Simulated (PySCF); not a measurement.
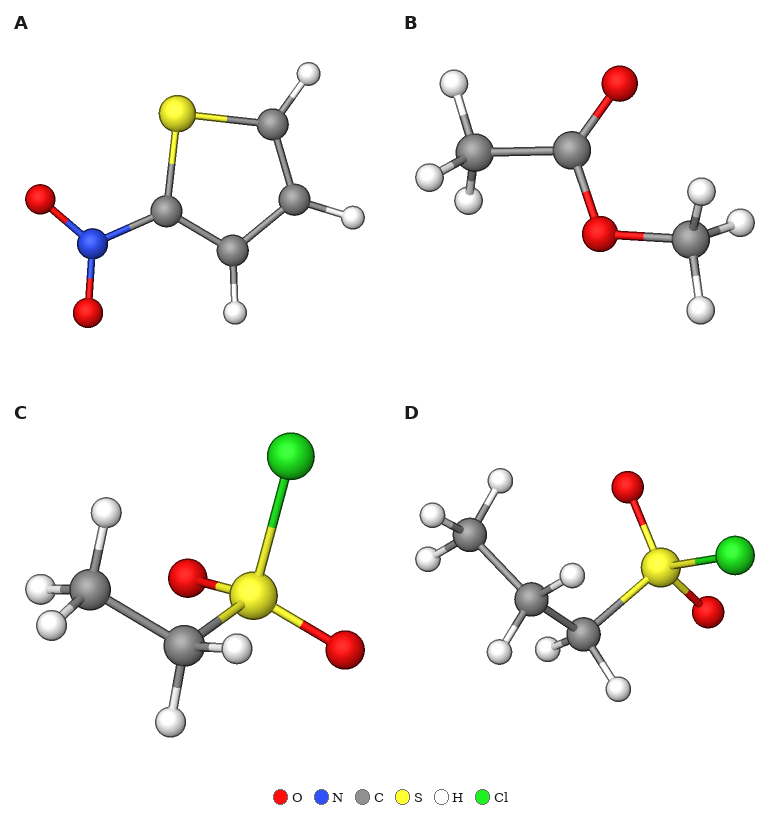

The picture comes from a calculation with PySCF.

**Which panel belongs to which SMILES?**
(1) CCCS(=O)(=O)Cl
(2) COC(C)=O
(3) O=[N+]([O-])c1cccs1
(4) CCS(=O)(=O)Cl

A is (3), B is (2), C is (4), D is (1).

Timing: 4 timed runs behind this (inputs of 11 to 14 atoms) took 21 s to 1.7 min of wall time each, on one thread of Arm Neoverse V2 or Intel Xeon Platinum 8488C. The hosts were shared with other jobs, which can slow a run.
